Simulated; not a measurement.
## Single-point calculation, with input and output: As

The run: single-point calculation of As (3 atoms in the cell). Method and program: DFT PBE, scalar-relativistic, plane waves, PAW, no spin polarisation.

The structure was made by swapping elements on the sites of another compound; it need not be a known phase. It belongs to a series of runs on one base structure; here: trigonal selenium type (P3_121, No. 152). Figures and captions count atoms from 1; the log counts them from 0 in places.

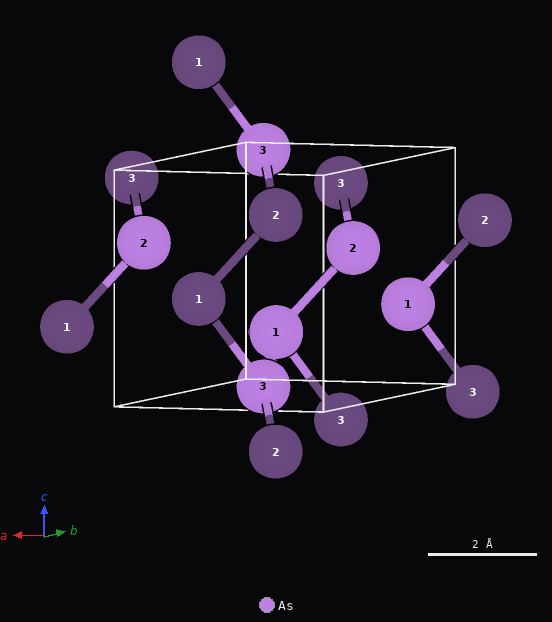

Figure 1. The input geometry (ball-and-stick view of the cell of the calculation, seen at an oblique angle; neighbours outside the cell are drawn fainter; atoms are numbered from 1 in the order of the input). Near neighbours in the crystal (not all of them lie inside the picture): As has 2 As at 2.15 Å.

**The input**
```yaml
crystal:
  lattice:
    - [3.948395556, 0.0, 0.0]
    - [-1.9741977781, 3.4194108558, 0.0]
    - [0.0, 0.0, 4.4795869304]
  atoms:
    - { symbol: As, position: [0.2254, 0.0, 0.3333333333] }
    - { symbol: As, position: [0.0, 0.2254, 0.6666666667] }
    - { symbol: As, position: [0.7746, 0.7746, 0.0] }
basis:
  ecutwfc: 420
kpoints:
  mp_grid: { grid: [6, 6, 4] }
hamiltonian:
  xc: pbe
scf:
  occupations: { method: gaussian, width: 0.1 }
  lower_state_search: "off"
output:
  forces: true
  stress: true
  eigenvalues: true
```

**The program's output**
```
Engine: dft, x86_64-unknown-linux-gnu
Pseudopotentials: kind: paw
Pseudopotential: As, paw, valence charge 15, recommended cutoff 420 eV (normal), As.paw
Functional definition: PBE
  parameter kappa = 0.804
  parameter beta = 0.06672455060314922
  exchange = pbe_x(kappa = kappa, mu = beta*pi^2/3)
  correlation = pbe_c(beta = beta)
Crystal: 3 atoms, lattice volume = 60.480 Å³
Basis set: ecut = 420 eV, 1179 PW (Γ), exchange–correlation on 54×54×60 points (8 copies of the dense FFT grid, shifted against one another)
Bands: 27, of which v1, the nominal top of the filled ones, is band 23 counted from 1 (22 counted from 0)
Symmetry: 6 space group operations
Space group: P3121 (ITA 152), of the structure as read, at distance tolerance 3.9e-5 Å
k-points: 24 of 144 (time reversal used)
Non-local potential: As, projectors of the file, l = 0: 2, l = 1: 2, l = 2: 3, l = 3: 1
PAW form: soft (Blöchl's): semilocal exchange-correlation on the pseudo side does not see the compensation charge
PAW one-centre angular grid: As, 590 points (default); XC on 64 Gauss nodes
Initial density: superposition of atomic densities (neutral atoms: chi_scale 0, normalization atom), corrected by the library's trained network
Initial wavefunctions: pseudopotential atomic-orbital guess
Functional: x = pbe(κ = 0.804, μ = 0.2195149727645171), c = pbe(β = 0.06672455060314922)
SCF iter   1: F=—  HF=-14565.354097 eV  |F-HF|=—  |Δ(HF+E_count)|=         —  Δρ=3.84e-3  dr2=7.30e-3  ethr=1.77e-3  ⟨swp⟩=5.9  Hψ=2681  notcnv=0
preconditioner: auto → Kerker (q_TF=auto, 2.597 Å⁻¹)  [metal: Δε(μ)=0.045 eV  Ē_g=10.137 eV  σ=0.100 eV  W_gap=0.25  n_scr=20 (ndim 8)  ℏωp=18.5 eV  f_vac=0.004  D(μ)=3.73/eV (n_scr^D=28)]
SCF iter   2: F=—  HF=-14565.354240 eV  |F-HF|=—  |Δ(HF+E_count)|=   1.43e-4  Δρ=2.35e-3  dr2=3.06e-3  ethr=1.62e-5  ⟨swp⟩=1.7  Hψ=903  notcnv=0
SCF iter   3: F=—  HF=-14565.354241 eV  |F-HF|=—  |Δ(HF+E_count)|=   9.34e-7  Δρ=3.31e-4  dr2=6.57e-5  ethr=6.80e-6  ⟨swp⟩=2.0  Hψ=828  notcnv=0
SCF iter   4: F=—  HF=-14565.354223 eV  |F-HF|=—  |Δ(HF+E_count)|=   1.79e-5  Δρ=2.13e-4  dr2=3.06e-5  ethr=1.46e-7  ⟨swp⟩=2.0  Hψ=1183  notcnv=0
SCF iter   5: F=—  HF=-14565.354236 eV  |F-HF|=—  |Δ(HF+E_count)|=   1.24e-5  Δρ=8.66e-5  dr2=5.15e-6  ethr=6.81e-8  ⟨swp⟩=2.0  Hψ=822  notcnv=0
SCF iter   6: F=—  HF=-14565.354239 eV  |F-HF|=—  |Δ(HF+E_count)|=   3.53e-6  Δρ=2.86e-5  dr2=4.73e-7  ethr=1.14e-8  ⟨swp⟩=2.0  Hψ=828  notcnv=0
SCF iter   7: F=-14565.354239 eV  HF=-14565.354239 eV  |F-HF|=7.34e-9  |Δ(HF+E_count)|=   2.74e-7  Δρ=5.50e-6  dr2=1.60e-8  ethr=2.22e-10  ⟨swp⟩=5.9  Hψ=2875  notcnv=0
SCF 1 converged in 7 iterations: F = -14565.354239 eV  dr2 = 1.60e-8
  greatest PAW one-centre occupation: 0.999 electrons in one spin orbital (limit 2), on the As atom at site 1 (counted from 0), in its partial waves of l = 2
```

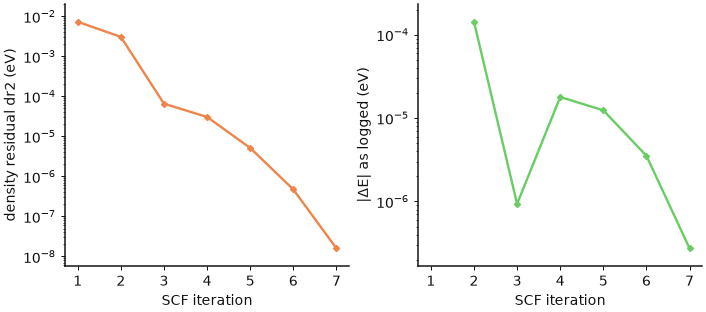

Figure 2. Convergence of the self-consistent field: density residual dr2 and size of the energy change against the SCF iteration. The residual falls at every step.

```
SCF converged after 7 iterations
Free energy (F): -14565.354239 eV
Harris-Foulkes:  -14565.354239 eV  (|F-HF|=7.34e-9)
Internal energy: -14565.335553 eV  (E = F + TS)
E sigma→0 (E₀):  -14565.344896 eV
Entropy (-TS):   -0.018686 eV (-6.229 meV/atom)
Fermi energy:    11.187340 eV
--- Per-component energies (eV) ---
  E_band       = -670.362589
  E_kinetic    = 317.698731
  E_local      = -5135.939807  (includes V_loc(G=0)·N_el)
  E_nonlocal   = -2011.303436
  E_hartree    = 2851.413208
  E_xc         = -241.538809
  E_vxc        = -242.758990  (∫ρ·V_xc dr)
  E_paw        = -5504.029129  (= ΣΔE_a)
  E_vpaw       = 699.111423  (= ΣTr[D̂ρ^β])
  E_aug_tail   = 0.000022  (compensation charges beyond the density's cutoff)
  E_ewald      = -4841.636334
  E_smearing   = -0.018686  (= −TS)
  E_closure    = 0.000000  (closes the sum)
  Σ components = -14565.354239   (vs F -14565.354239, Δ=0.00e0)
--- Forces (eV/Å), atoms counted from 1 ---
  atom   1  As     5.19285835     0.00000000     0.00000000
  atom   2  As    -2.59642917     4.49714725     0.00000000
  atom   3  As    -2.59642917    -4.49714725     0.00000000
  max |Σ_I F_I| component: 8.88e-16 eV/Å
--- Stress (GPa, compression-positive) ---
       20.833327       0.000000       0.000000
        0.000000      20.833327       0.000000
        0.000000       0.000000      40.067240
  P = ⅓ Tr σ = 27.2446 GPa (272.446 kbar)
--- Band table (eV; the first three rows and the last of 24) ---
  k-point 0: bands = ["-24.9905", "-24.9905", "-24.8600", "-24.8034", "-24.8034", "-24.7717", "-24.7069", "-24.7069", "-24.6778", "-24.6351", "-24.6351", "-24.6141", "-24.5939", "-24.5939", "-24.5230", "-4.7158", "1.7578", "1.7578", "7.7799", "9.3869", "9.3869", "9.6819", "9.6819", "12.5429", "15.4456", "16.2994", "16.2994"]
  k-point 1: bands = ["-25.0208", "-24.9443", "-24.8642", "-24.8253", "-24.7838", "-24.7823", "-24.7116", "-24.7022", "-24.6812", "-24.6365", "-24.6301", "-24.6164", "-24.6127", "-24.5667", "-24.5280", "-4.2806", "-0.9192", "4.6120", "8.1223", "8.7248", "9.4020", "9.8685", "10.5443", "11.9391", "14.6092", "14.7583", "14.9293"]
  k-point 2: bands = ["-25.0311", "-24.8938", "-24.8938", "-24.8336", "-24.7863", "-24.7863", "-24.7016", "-24.6965", "-24.6965", "-24.6406", "-24.6223", "-24.6223", "-24.6151", "-24.5430", "-24.5430", "-2.9923", "-2.9923", "6.7609", "7.3774", "8.9449", "8.9449", "10.6481", "10.6481", "11.5065", "14.1273", "14.1273", "14.4164"]
  k-point 23: bands = ["-25.0307", "-24.8870", "-24.8870", "-24.8275", "-24.7842", "-24.7842", "-24.7070", "-24.7005", "-24.7005", "-24.6266", "-24.6212", "-24.6212", "-24.6145", "-24.5550", "-24.5550", "-1.8781", "-1.8781", "2.9153", "5.1682", "5.7048", "5.7048", "12.1117", "13.7481", "13.7481", "15.9865", "16.8444", "16.8444"]
```

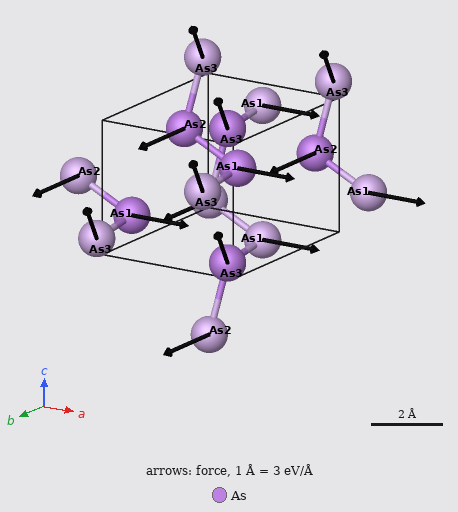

Figure 3. Forces on the atoms as black arrows (ball-and-stick view of the cell of the calculation, seen at an oblique angle; neighbours outside the cell are drawn fainter; atoms are numbered from 1 in the order of the input). The largest act on all 3 As atoms (5.19 eV/Å). The geometry is not a stationary point of this energy.

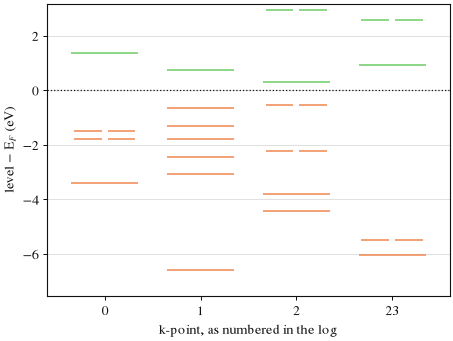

Figure 4. Kohn–Sham levels near the Fermi level (dotted) at the few k-points that the log prints; levels within 0.02 eV of each other stand side by side. The system is metallic on the full mesh.

**Summary**

```csv
quantity,value
outcome,converged
space group (tolerance 0.01 Å),P3₁21 (152)
electrons treated,45
free energy,−14565.3542 eV
Fermi energy,11.187 eV
gap on the k-point mesh,none (metallic)
pressure,27.24 GPa
largest force (length of the vector),5.193 eV/Å
hardware,"1 thread of an x86-64 CPU, shared host"
wall time,2.9 s
peak memory,0.35 GiB
```
